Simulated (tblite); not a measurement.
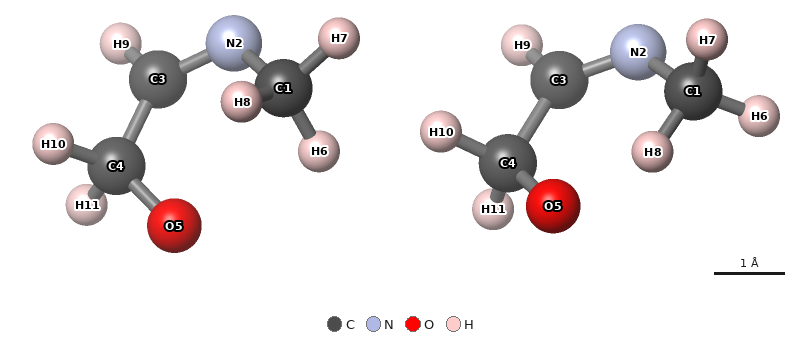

Two geometries of C3H6NO (multiplicity 2), drawn at one scale. One is the start of a relaxation, the other its converged end. The picture is a ball-and-stick view, seen at a tilt.

All numbers below come from GFN2-xTB geometry optimisation, gas phase (tblite). 

Question: Which one is relaxed?

Answer: The right one is the relaxed one. The atom that moves furthest after the best rigid fit is H8 (0.93 Å). Largest moves by element: H 0.93 Å, O 0.61 Å, C 0.19 Å, N 0.16 Å. Some distances before and after: C3–C4 1.469 → 1.544 Å, C1–H8 1.082 → 1.132 Å, C4–O5 1.357 → 1.318 Å, C1–H6 1.127 → 1.089 Å. Bond angles that change, for instance: N2–C1–H8 114.3° → 107.0°, C1–N2–C3 118.2° → 125.1°, O5–C4–H11 107.0° → 113.1°. Among other motions, groups turn about C1–N2 by about 50°. After 76 geometry steps the energy has fallen by 13.8 kcal/mol.

Timing: the GFN2-xTB geometry optimisation behind this (11 atoms in its input) took 0.28 s on one thread of Arm Neoverse V1, with a peak memory of 0.17 GiB. The host was shared, so the time is rough.
